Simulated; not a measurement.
# Si3P2: a trial structure relaxed, part 2 of 3

Aim: relax a trial structure of Si3P2 and see where it ends.

DFT PBE, scalar-relativistic, plane waves, PAW. Earlier steps stand in the parts before.

### 4 Full relaxation

The end of the coarse run is made exact in the group found at a tolerance of 0.06 Å and reduced to its primitive cell.

Contents of input.yaml:

```yaml
crystal:
  lattice:
    - [3.7807275748, 0.0, 0.0]
    - [-1.8903637874, 3.2742061246, 0.0]
    - [0.0, 0.0, 7.673554574]
  atoms:
    - { symbol: Si, position: [0.0, 0.0, 0.3318480754] }
    - { symbol: Si, position: [0.0, 0.0, 0.6681519246] }
    - { symbol: Si, position: [0.0, 0.0, 0.0] }
    - { symbol: P, position: [0.6666666667, 0.3333333333, 0.5] }
    - { symbol: P, position: [0.6666666667, 0.3333333333, 0.0] }
basis:
  ecutwfc: 420
kpoints:
  mp_grid: { grid: [12, 12, 6] }
hamiltonian:
  xc: pbe
scf:
  occupations: { method: gaussian, width: 0.1 }
output:
  forces: true
  stress: true
  eigenvalues: true
  write_density: true
  write_potential: true
  elf: true
  volumetric_format: npy
relax:
  adjacent_minimum: "off"
  f_tol: 0.01
  max_steps: 80
  cell: { stress_tol: 0.05 }
```

Launch:

```sh
$ dft run input.yaml --threads 1 --pin off --max-ram 2560MiB --backend cpu --events-out ev --progress --plain --runs-dir out
```

Log:

```text
Warning: RAYON_NUM_THREADS=1 ignored (pool sized by the plan → 1); use --threads N
Engine: dft, x86_64-unknown-linux-gnu
Pseudopotentials: kind: paw
Pseudopotential: Si, paw, valence charge 4, recommended cutoff 420 eV (normal), Si.paw
Pseudopotential: P, paw, valence charge 5, recommended cutoff 420 eV (normal), P.paw
Functional definition: PBE
  parameter kappa = 0.804
  parameter beta = 0.06672455060314922
  exchange = pbe_x(kappa = kappa, mu = beta*pi^2/3)
  correlation = pbe_c(beta = beta)
Crystal: 5 atoms, lattice volume = 94.990 Å³
Basis set: ecut = 420 eV, 1873 PW (Γ), exchange–correlation on 54×54×108 points (8 copies of the dense FFT grid, shifted against one another)
Bands: 16, of which v1, the nominal top of the filled ones, is band 11 counted from 1 (10 counted from 0)
Symmetry: 12 space group operations
Space group: P-6m2 (ITA 187), of the structure as read, at distance tolerance 4.6e-5 Å
k-points: 76 of 864 (time reversal used)
Non-local potential: Si, projectors of the file, l = 0: 2, l = 1: 2, l = 2: 2
Non-local potential: P, projectors of the file, l = 0: 2, l = 1: 2, l = 2: 2
PAW form: soft (Blöchl's): semilocal exchange-correlation on the pseudo side does not see the compensation charge
PAW one-centre angular grid: Si, 110 points (default); XC on 64 Gauss nodes
PAW one-centre angular grid: P, 110 points (default); XC on 64 Gauss nodes
Initial density: superposition of atomic densities (neutral atoms: chi_scale 0, normalization atom), corrected by the library's trained network
Initial wavefunctions: pseudopotential atomic-orbital guess
Functional: x = pbe(κ = 0.804, μ = 0.2195149727645171), c = pbe(β = 0.06672455060314922)
SCF iter   1: F=—  HF=-3416.122227 eV  |F-HF|=—  |Δ(HF+E_count)|=         —  Δρ=3.72e-3  dr2=1.72e-2  ethr=1.77e-3  ⟨swp⟩=7.8  Hψ=8752  notcnv=0
preconditioner: auto → Kerker (q_TF=auto, 2.138 Å⁻¹)  [metal: Δε(μ)=0.058 eV  Ē_g=7.974 eV  σ=0.100 eV  W_gap=0.32  n_scr=22 (ndim 8)  ℏωp=17.9 eV  f_vac=0.000  D(μ)=2.22/eV (n_scr^D=10)]
SCF iter   2: F=—  HF=-3416.120386 eV  |F-HF|=—  |Δ(HF+E_count)|=   1.84e-3  Δρ=2.24e-3  dr2=6.25e-3  ethr=7.82e-5  ⟨swp⟩=1.9  Hψ=2059  notcnv=0  defer=2
SCF iter   3: F=—  HF=-3416.119562 eV  |F-HF|=—  |Δ(HF+E_count)|=   8.23e-4  Δρ=4.47e-4  dr2=1.05e-3  ethr=2.84e-5  ⟨swp⟩=2.7  Hψ=1981  notcnv=0  defer=2
SCF iter   4: F=—  HF=-3416.119486 eV  |F-HF|=—  |Δ(HF+E_count)|=   7.61e-5  Δρ=2.34e-4  dr2=1.81e-4  ethr=4.77e-6  ⟨swp⟩=1.1  Hψ=1189  notcnv=0  defer=2
SCF iter   5: F=—  HF=-3416.119495 eV  |F-HF|=—  |Δ(HF+E_count)|=   9.12e-6  Δρ=5.59e-5  dr2=5.31e-6  ethr=8.23e-7  ⟨swp⟩=2.9  Hψ=1940  notcnv=0  defer=2
SCF iter   6: F=—  HF=-3416.119467 eV  |F-HF|=—  |Δ(HF+E_count)|=   2.80e-5  Δρ=1.32e-5  dr2=3.65e-7  ethr=2.41e-8  ⟨swp⟩=2.7  Hψ=1811  notcnv=0  defer=2
SCF iter   7: F=-3416.119467 eV  HF=-3416.119467 eV  |F-HF|=1.31e-8  |Δ(HF+E_count)|=   1.21e-7  Δρ=3.23e-6  dr2=2.46e-8  ethr=4.55e-10  ⟨swp⟩=13.9  Hψ=10713  notcnv=0
SCF 1 converged in 7 iterations: F = -3416.119467 eV  dr2 = 2.46e-8
relax step   1: F+E_penalty+E_count = -3416.11946735 eV  Δ(F+E_penalty+E_count) = +0.000e0 eV  max|allowed force component| = 3.238e-2 eV/Å  Δτ_max = 0.0000 Å  P = +0.208 GPa  Ω = 94.990 Å³  (7 SCF iters, dr2 threshold 1.00e-7 eV, accepted)
Crystal: 5 atoms, lattice volume = 95.053 Å³
Initial density: handed on by an earlier stage of this run
Initial wavefunctions: those handed on with the density
iter 1 solved again at ethr=7.81e-7 eV; its pass at ethr=3.10e-3 eV (dr2=1.72e-4 eV) is discarded
SCF iter   1: F=—  HF=-3416.121135 eV  |F-HF|=—  |Δ(HF+E_count)|=         —  Δρ=4.33e-4  dr2=2.12e-4  ethr=7.81e-7  ⟨swp⟩=2.9  Hψ=8690  notcnv=0
preconditioner: auto → Kerker (q_TF=auto, 2.138 Å⁻¹)  [metal: Δε(μ)=0.052 eV  Ē_g=7.971 eV  σ=0.100 eV  W_gap=0.28  n_scr=22 (ndim 8)  ℏωp=17.9 eV  f_vac=0.000  D(μ)=2.24/eV (n_scr^D=10)]
SCF iter   2: F=—  HF=-3416.121065 eV  |F-HF|=—  |Δ(HF+E_count)|=   7.01e-5  Δρ=2.41e-4  dr2=5.49e-5  ethr=7.81e-7  ⟨swp⟩=1.4  Hψ=1343  notcnv=0
SCF iter   3: F=—  HF=-3416.121049 eV  |F-HF|=—  |Δ(HF+E_count)|=   1.61e-5  Δρ=3.07e-5  dr2=1.25e-6  ethr=2.50e-7  ⟨swp⟩=2.4  Hψ=2038  notcnv=0
SCF iter   4: F=-3416.121049 eV  HF=-3416.121049 eV  |F-HF|=2.66e-8  |Δ(HF+E_count)|=   1.86e-7  Δρ=6.99e-6  dr2=5.36e-8  ethr=2.27e-9  ⟨swp⟩=13.0  Hψ=10388  notcnv=0
SCF 2 converged in 4 iterations: F = -3416.121049 eV  dr2 = 5.36e-8
relax step   2: F+E_penalty+E_count = -3416.12104865 eV  Δ(F+E_penalty+E_count) = -1.581e-3 eV  max|allowed force component| = 5.609e-3 eV/Å  Δτ_max = 0.0013 Å  P = +0.100 GPa  Ω = 95.053 Å³  energy of the carried Pulay correction = -8.398e-6 eV  (4 SCF iters, dr2 threshold 5.00e-7 eV, accepted)
Crystal: 5 atoms, lattice volume = 95.169 Å³
iter 1 solved again at ethr=1.69e-5 eV; its pass at ethr=3.10e-3 eV (dr2=3.73e-3 eV) is discarded
SCF iter   1: F=—  HF=-3416.123052 eV  |F-HF|=—  |Δ(HF+E_count)|=         —  Δρ=1.08e-3  dr2=3.92e-3  ethr=1.69e-5  ⟨swp⟩=2.7  Hψ=8450  notcnv=0
preconditioner: auto → Kerker (q_TF=auto, 2.137 Å⁻¹)  [metal: Δε(μ)=0.029 eV  Ē_g=7.959 eV  σ=0.100 eV  W_gap=0.16  n_scr=22 (ndim 8)  ℏωp=17.9 eV  f_vac=0.000  D(μ)=2.28/eV (n_scr^D=22)]
SCF iter   2: F=—  HF=-3416.122580 eV  |F-HF|=—  |Δ(HF+E_count)|=   4.72e-4  Δρ=5.20e-4  dr2=4.96e-4  ethr=1.69e-5  ⟨swp⟩=1.0  Hψ=1216  notcnv=0
SCF iter   3: F=—  HF=-3416.122475 eV  |F-HF|=—  |Δ(HF+E_count)|=   1.05e-4  Δρ=1.23e-4  dr2=1.86e-5  ethr=2.25e-6  ⟨swp⟩=2.1  Hψ=1526  notcnv=0
SCF iter   4: F=—  HF=-3416.122444 eV  |F-HF|=—  |Δ(HF+E_count)|=   3.07e-5  Δρ=2.33e-5  dr2=7.76e-7  ethr=8.44e-8  ⟨swp⟩=2.4  Hψ=2069  notcnv=0
SCF iter   5: F=-3416.122444 eV  HF=-3416.122444 eV  |F-HF|=8.85e-9  |Δ(HF+E_count)|=   1.65e-7  Δρ=7.57e-6  dr2=1.26e-7  ethr=1.11e-9  ⟨swp⟩=12.8  Hψ=10157  notcnv=0
SCF 3 converged in 5 iterations: F = -3416.122444 eV  dr2 = 1.26e-7
relax step   3: F+E_penalty+E_count = -3416.12244431 eV  Δ(F+E_penalty+E_count) = -1.396e-3 eV  max|allowed force component| = 3.631e-2 eV/Å  Δτ_max = 0.0042 Å  P = -0.014 GPa  Ω = 95.169 Å³  energy of the carried Pulay correction = -2.387e-5 eV  (5 SCF iters, dr2 threshold 2.44e-7 eV, accepted)
Crystal: 5 atoms, lattice volume = 95.278 Å³
iter 1 solved again at ethr=3.11e-5 eV; its pass at ethr=3.10e-3 eV (dr2=6.84e-3 eV) is discarded
SCF iter   1: F=—  HF=-3416.124117 eV  |F-HF|=—  |Δ(HF+E_count)|=         —  Δρ=1.29e-3  dr2=7.07e-3  ethr=3.11e-5  ⟨swp⟩=1.2  Hψ=7593  notcnv=0
preconditioner: auto → Kerker (q_TF=auto, 2.137 Å⁻¹)  [metal: Δε(μ)=0.017 eV  Ē_g=7.956 eV  σ=0.100 eV  W_gap=0.09  n_scr=22 (ndim 8)  ℏωp=17.8 eV  f_vac=0.000  D(μ)=2.20/eV (n_scr^D=10)]
SCF iter   2: F=—  HF=-3416.123330 eV  |F-HF|=—  |Δ(HF+E_count)|=   7.87e-4  Δρ=5.96e-4  dr2=9.74e-4  ethr=3.11e-5  ⟨swp⟩=1.0  Hψ=1216  notcnv=0
SCF iter   3: F=—  HF=-3416.123174 eV  |F-HF|=—  |Δ(HF+E_count)|=   1.56e-4  Δρ=1.24e-4  dr2=1.47e-5  ethr=4.43e-6  ⟨swp⟩=2.0  Hψ=1531  notcnv=0
SCF iter   4: F=—  HF=-3416.123150 eV  |F-HF|=—  |Δ(HF+E_count)|=   2.42e-5  Δρ=2.77e-5  dr2=9.52e-7  ethr=6.70e-8  ⟨swp⟩=2.7  Hψ=2073  notcnv=0
SCF iter   5: F=—  HF=-3416.123150 eV  |F-HF|=—  |Δ(HF+E_count)|=   1.61e-7  Δρ=7.47e-6  dr2=1.09e-7  ethr=3.75e-10  ⟨swp⟩=13.6  Hψ=10340  notcnv=0
SCF iter   6: F=-3416.123150 eV  HF=-3416.123150 eV  |F-HF|=8.16e-10  |Δ(HF+E_count)|=   3.75e-8  Δρ=2.34e-6  dr2=1.08e-8  ethr=3.75e-10  ⟨swp⟩=8.7  Hψ=7301  notcnv=0
SCF 4 converged in 6 iterations: F = -3416.123150 eV  dr2 = 1.08e-8
relax step   4: F+E_penalty+E_count = -3416.12315013 eV  Δ(F+E_penalty+E_count) = -7.058e-4 eV  max|allowed force component| = 1.877e-2 eV/Å  Δτ_max = 0.0090 Å  P = -0.030 GPa  Ω = 95.278 Å³  energy of the carried Pulay correction = -3.838e-5 eV  (6 SCF iters, dr2 threshold 8.24e-8 eV, accepted)
Crystal: 5 atoms, lattice volume = 95.203 Å³
Basis set: ecut = 420 eV, 1861 PW (Γ), exchange–correlation on 54×54×108 points (8 copies of the dense FFT grid, shifted against one another)
iter 1 solved again at ethr=1.52e-5 eV; its pass at ethr=3.10e-3 eV (dr2=3.34e-3 eV) is discarded
SCF iter   1: F=—  HF=-3416.123749 eV  |F-HF|=—  |Δ(HF+E_count)|=         —  Δρ=1.01e-3  dr2=3.51e-3  ethr=1.52e-5  ⟨swp⟩=2.1  Hψ=7949  notcnv=0
preconditioner: auto → Kerker (q_TF=auto, 2.137 Å⁻¹)  [metal: Δε(μ)=0.007 eV  Ē_g=7.965 eV  σ=0.100 eV  W_gap=0.04  n_scr=22 (ndim 8)  ℏωp=17.9 eV  f_vac=0.000  D(μ)=2.16/eV (n_scr^D=10)]
SCF iter   2: F=—  HF=-3416.123306 eV  |F-HF|=—  |Δ(HF+E_count)|=   4.42e-4  Δρ=4.93e-4  dr2=5.71e-4  ethr=1.52e-5  ⟨swp⟩=1.0  Hψ=1216  notcnv=0
SCF iter   3: F=—  HF=-3416.123198 eV  |F-HF|=—  |Δ(HF+E_count)|=   1.08e-4  Δρ=8.60e-5  dr2=8.12e-6  ethr=2.60e-6  ⟨swp⟩=2.4  Hψ=1700  notcnv=0
SCF iter   4: F=—  HF=-3416.123180 eV  |F-HF|=—  |Δ(HF+E_count)|=   1.84e-5  Δρ=2.11e-5  dr2=6.35e-7  ethr=3.69e-8  ⟨swp⟩=2.4  Hψ=1985  notcnv=0
SCF iter   5: F=—  HF=-3416.123180 eV  |F-HF|=—  |Δ(HF+E_count)|=   9.26e-8  Δρ=6.76e-6  dr2=8.73e-8  ethr=2.89e-9  ⟨swp⟩=2.3  Hψ=1981  notcnv=0
SCF iter   6: F=-3416.123180 eV  HF=-3416.123180 eV  |F-HF|=1.48e-9  |Δ(HF+E_count)|=   2.93e-8  Δρ=1.80e-6  dr2=5.22e-9  ethr=1.00e-10  ⟨swp⟩=11.5  Hψ=9339  notcnv=0
SCF 5 converged in 6 iterations: F = -3416.123180 eV  dr2 = 5.22e-9
relax step   5: F+E_penalty+E_count = -3416.12317967 eV  Δ(F+E_penalty+E_count) = -2.953e-5 eV  max|allowed force component| = 1.316e-2 eV/Å  Δτ_max = 0.0073 Å  P = +0.076 GPa  Ω = 95.203 Å³  energy of the carried Pulay correction = -2.840e-5 eV  (6 SCF iters, dr2 threshold 2.20e-8 eV, accepted)
Crystal: 5 atoms, lattice volume = 95.316 Å³
iter 1 solved again at ethr=1.94e-6 eV; its pass at ethr=3.10e-3 eV (dr2=4.27e-4 eV) is discarded
SCF iter   1: F=—  HF=-3416.123357 eV  |F-HF|=—  |Δ(HF+E_count)|=         —  Δρ=3.77e-4  dr2=4.46e-4  ethr=1.94e-6  ⟨swp⟩=2.6  Hψ=8087  notcnv=0
preconditioner: auto → Kerker (q_TF=auto, 2.137 Å⁻¹)  [metal: Δε(μ)=0.012 eV  Ē_g=7.954 eV  σ=0.100 eV  W_gap=0.07  n_scr=22 (ndim 8)  ℏωp=17.8 eV  f_vac=0.000  D(μ)=2.24/eV (n_scr^D=10)]
SCF iter   2: F=—  HF=-3416.123299 eV  |F-HF|=—  |Δ(HF+E_count)|=   5.79e-5  Δρ=1.87e-4  dr2=7.24e-5  ethr=1.94e-6  ⟨swp⟩=1.0  Hψ=1216  notcnv=0
SCF iter   3: F=—  HF=-3416.123264 eV  |F-HF|=—  |Δ(HF+E_count)|=   3.51e-5  Δρ=3.38e-5  dr2=1.42e-6  ethr=3.29e-7  ⟨swp⟩=2.4  Hψ=1773  notcnv=0
SCF iter   4: F=—  HF=-3416.123263 eV  |F-HF|=—  |Δ(HF+E_count)|=   9.77e-7  Δρ=8.19e-6  dr2=1.07e-7  ethr=6.46e-9  ⟨swp⟩=2.5  Hψ=1967  notcnv=0
SCF iter   5: F=-3416.123263 eV  HF=-3416.123263 eV  |F-HF|=1.59e-9  |Δ(HF+E_count)|=   1.38e-8  Δρ=2.81e-6  dr2=1.66e-8  ethr=2.36e-10  ⟨swp⟩=11.0  Hψ=9191  notcnv=0
SCF 6 converged in 5 iterations: F = -3416.123263 eV  dr2 = 1.66e-8
relax step   6: F+E_penalty+E_count = -3416.12326318 eV  Δ(F+E_penalty+E_count) = -8.351e-5 eV  max|allowed force component| = 2.618e-3 eV/Å  Δτ_max = 0.0026 Å  P = -0.022 GPa  Ω = 95.316 Å³  energy of the carried Pulay correction = -4.342e-5 eV  (5 SCF iters, dr2 threshold 5.19e-8 eV, accepted)
Initial wavefunctions: pseudopotential atomic-orbital guess (no wavefunctions were taken with the density)
iter 1 solved again at ethr=5.16e-7 eV; its pass at ethr=3.10e-3 eV (dr2=1.14e-4 eV) is discarded
SCF iter   1: F=—  HF=-3416.123386 eV  |F-HF|=—  |Δ(HF+E_count)|=         —  Δρ=1.31e-5  dr2=3.67e-8  ethr=5.16e-7  ⟨swp⟩=3.5  Hψ=12389  notcnv=0
eigensolver tolerance schedule: the retry pair's looser diagonalisation over-reported the residual by 3093.28 of it (diagonalisation noise at 1.06 of the residual, at the tolerance the schedule requests for it); recorded, not acted on — ethr = c·dr2/N_el stays at c = 1.0e-1
preconditioner: auto → Kerker (q_TF=auto, 2.137 Å⁻¹)  [metal: Δε(μ)=0.008 eV  Ē_g=7.955 eV  σ=0.100 eV  W_gap=0.05  n_scr=22 (ndim 8)  ℏωp=17.8 eV  f_vac=0.000  D(μ)=2.23/eV (n_scr^D=10)]
SCF iter   2: F=—  HF=-3416.123366 eV  |F-HF|=—  |Δ(HF+E_count)|=   1.96e-5  Δρ=6.89e-6  dr2=1.10e-8  ethr=1.67e-10  ⟨swp⟩=3.5  Hψ=2762  notcnv=0
SCF iter   3: F=—  HF=-3416.123366 eV  |F-HF|=—  |Δ(HF+E_count)|=   6.93e-8  Δρ=1.42e-6  dr2=3.44e-9  ethr=4.99e-11  ⟨swp⟩=2.5  Hψ=2090  notcnv=0
SCF iter   4: F=—  HF=-3416.123366 eV  |F-HF|=—  |Δ(HF+E_count)|=   1.35e-9  Δρ=8.01e-7  dr2=6.47e-10  ethr=1.56e-11  ⟨swp⟩=2.4  Hψ=1976  notcnv=0
SCF iter   5: F=-3416.123366 eV  HF=-3416.123366 eV  |F-HF|=6.82e-12  |Δ(HF+E_count)|=  5.40e-10  Δρ=1.57e-7  dr2=4.28e-11  ethr=1.00e-12  ⟨swp⟩=8.0  Hψ=8599  notcnv=0
SCF 7 converged in 5 iterations: F = -3416.123366 eV  dr2 = 4.28e-11
relax step   7: F+E_penalty+E_count = -3416.12336618 eV  Δ(F+E_penalty+E_count) = -1.030e-4 eV  max|allowed force component| = 2.611e-3 eV/Å  Δτ_max = 0.0000 Å  P = -0.020 GPa  Ω = 95.316 Å³  stress off target by 2.69e-2 GPa  SCF on the basis re-selected at this cell (its energy is not comparable with the rows above)  (5 SCF iters)
basis re-selected at this cell: Δ(F+E_penalty+E_count) = -1.030e-4 eV, ΔP = +0.002 GPa vs the last step (what re-selecting the basis moved, of the pressure what is left beyond the Pulay correction that the steps carried, after the strain that the cell walked since its last selection, with what the two solves' SCF thresholds leave and, on support functions, any second-order correction that the steps lacked; it is no measure of the basis error at this ecutwfc). This SCF's stress stands 2.69e-2 GPa from its target on what of the cell is left free (relax.cell.stress_tol is 5.00e-2 GPa) and its largest allowed force component is 2.61e-3 eV/Å (relax.f_tol is 1.00e-2 eV/Å): within both
SCF converged after 5 iterations
Free energy (F): -3416.123366 eV
Harris-Foulkes:  -3416.123366 eV  (|F-HF|=6.82e-12)
Internal energy: -3416.112238 eV  (E = F + TS)
E sigma→0 (E₀):  -3416.117802 eV
Entropy (-TS):   -0.011128 eV (-2.226 meV/atom)
Fermi energy:    7.430798 eV
--- Per-component energies (eV) ---
  E_band       = 29.655861
  E_kinetic    = 259.722011
  E_local      = -203.425652  (includes V_loc(G=0)·N_el)
  E_nonlocal   = 144.403790
  E_hartree    = 55.426342
  E_xc         = -288.016789
  E_vxc        = -260.990522  (∫ρ·V_xc dr)
  E_paw        = -2675.292150  (= ΣΔE_a)
  E_vpaw       = -20.906512  (= ΣTr[D̂ρ^β])
  E_aug_tail   = 0.000028  (compensation charges beyond the density's cutoff)
  E_ewald      = -708.929817
  E_smearing   = -0.011128  (= −TS)
  E_closure    = 0.000000  (closes the sum)
  Σ components = -3416.123366   (vs F -3416.123366, Δ=0.00e0)
--- Forces (eV/Å), atoms counted from 1 ---
  atom   1  Si     0.00000000     0.00000000     0.00261142
  atom   2  Si    -0.00000000     0.00000000    -0.00261142
  atom   3  Si     0.00000000     0.00000000    -0.00000000
  atom   4  P      0.00000000    -0.00000000     0.00000000
  atom   5  P     -0.00000000    -0.00000000    -0.00000000
  max |Σ_I F_I| component: 2.80e-15 eV/Å
--- Stress (GPa, compression-positive) ---
       -0.026908       0.000000       0.000000
        0.000000      -0.026908      -0.000000
        0.000000      -0.000000      -0.006275
  P = ⅓ Tr σ = -0.0200 GPa (-0.200 kbar)
--- Band table (eV; the first three rows and the last of 76) ---
  k-point 0: bands = ["-6.8555", "-5.8679", "-1.5649", "3.0265", "3.5814", "3.6011", "3.6011", "4.7843", "4.7843", "5.7934", "7.1122", "8.4034", "8.4034", "8.5606", "9.5637", "9.5637"]
  k-point 1: bands = ["-6.8133", "-5.9482", "-1.3685", "2.2146", "3.6134", "3.6134", "4.1997", "4.7579", "4.7579", "5.7262", "7.3730", "8.4364", "8.4364", "8.7161", "9.3356", "9.3356"]
  k-point 2: bands = ["-6.7005", "-6.1327", "-0.8486", "1.1883", "3.6395", "3.6395", "4.7042", "4.7042", "4.7545", "5.4953", "8.0833", "8.5217", "8.5217", "9.0633", "9.1211", "9.1211"]
  k-point 75: bands = ["-4.0761", "-3.6420", "-2.7188", "-2.4862", "0.7988", "1.4899", "2.6587", "3.0101", "3.4310", "4.7994", "6.7307", "8.7910", "9.8262", "10.7669", "10.9754", "11.6160"]
--- Relaxed structure (6 steps of the walk, 6 accepted, 1 SCFs on fresh bases) ---
  F+E_penalty+E_count = -3416.12336618 eV   max|allowed force component| = 2.611e-3 eV/Å   (the final SCF, on the basis selected at the relaxed cell)
  cell:  # Å, volume = 95.3156 Å³
    - [3.813743274390795, 8.112196530967812e-33, 2.127789254024344e-34]
    - [-1.9068716371953975, 3.3027985591344753, -3.1130966759179965e-19]
    - [0.0, -7.295972314461515e-19, 7.567114486092184]
  atoms:
    - { symbol: Si, position: [-2.955886585959041e-17, 9.416292663254942e-20, 0.3340194282301657] }
    - { symbol: Si, position: [-2.965302878622296e-17, -9.416292663255779e-20, 0.6659805717698344] }
    - { symbol: Si, position: [-2.9605947322906685e-17, 3.575904904108417e-33, 2.2606517738917108e-20] }
    - { symbol: P, position: [0.6666666666666666, 0.3333333333333333, 0.5] }
    - { symbol: P, position: [0.6666666666666666, 0.3333333333333333, 2.260651773891715e-20] }
```

Run time: 32 s. Hardware: 1 thread of AMD EPYC 9R45 (Zen 5), shared host; peak memory 0.46 GiB.

The steps of the relaxation:

```csv
step,E - E(step 1) (eV/cell),largest force component (eV/Å),pressure (GPa),volume (Å³)
1,0.0000,0.0324,0.21,94.99
2,-0.0016,0.0056,0.10,95.05
3,-0.0030,0.0363,-0.01,95.17
4,-0.0037,0.0188,-0.03,95.28
5,-0.0037,0.0132,0.08,95.20
6,-0.0038,0.0026,-0.02,95.32
7,-0.0039,0.0026,-0.02,95.32
```

Step 1 is the start. Step 7 repeats the geometry before it on a plane-wave basis chosen anew for that cell, so its energy need not be comparable with the rows above.

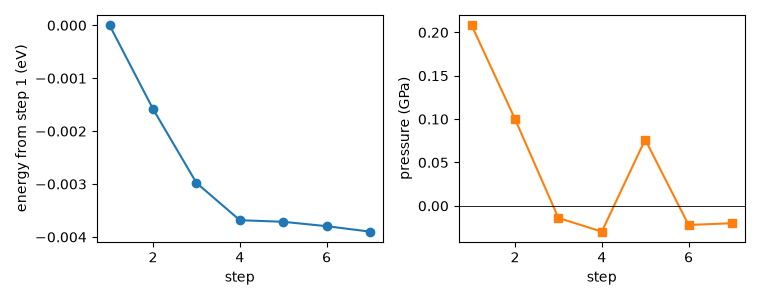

Energy and pressure along the relaxation.

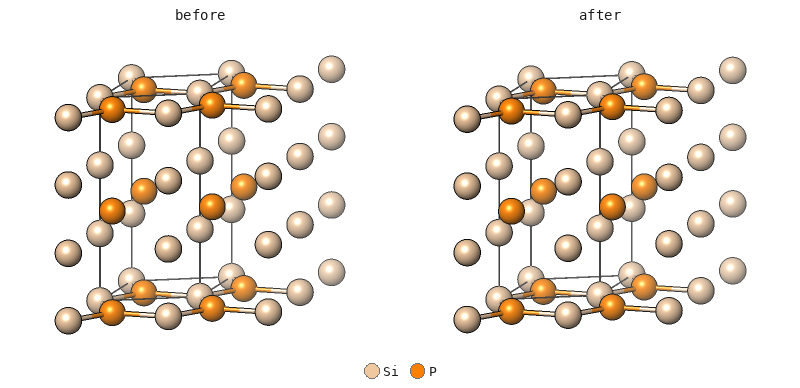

The structure before (left) and after (right) the relaxation, drawn at the same scale.

|  | before | after | change |
| --- | --- | --- | --- |
| a (Å) | 3.781 | 3.814 | +0.9 % |
| b (Å) | 3.781 | 3.814 | +0.9 % |
| c (Å) | 7.674 | 7.567 | -1.4 % |
| volume (Å³/atom) | 19.00 | 19.06 | +0.3 % |
| shortest distance (Å) | 2.183 | 2.202 | +0.9 % |
| space group (0.01 Å) | P-6m2 | P-6m2 | same |

The run keeps the 12 symmetry operations of the start, so it could not have lowered the symmetry.

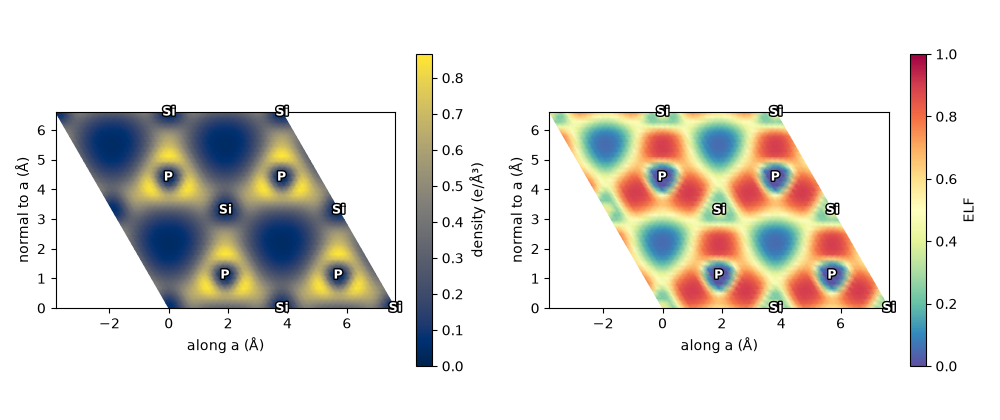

Density (left) and ELF (right) in a lattice plane of the grid's cell (edges 3.81 and 3.81 Å, at 0.000 of the third edge), which holds Si and P. Only atoms in the plane are labelled. Both are smooth fields of the valence electrons: close to the nuclei they are not physical.

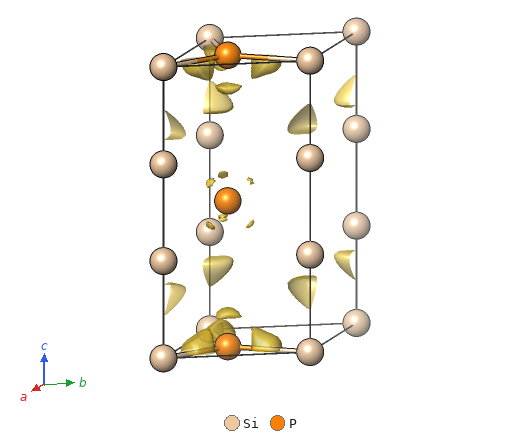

Surface of ELF = 0.84, drawn in one cell.

Outside the cores ELF peaks at 0.93 on the Si–Si line, 0.9 Å from Si; 0.90 on the P–Si line, 1.1 Å from P; 0.85 beside P, off the lines to its neighbours, 0.8 Å from P.

[end of part 2 of 3]
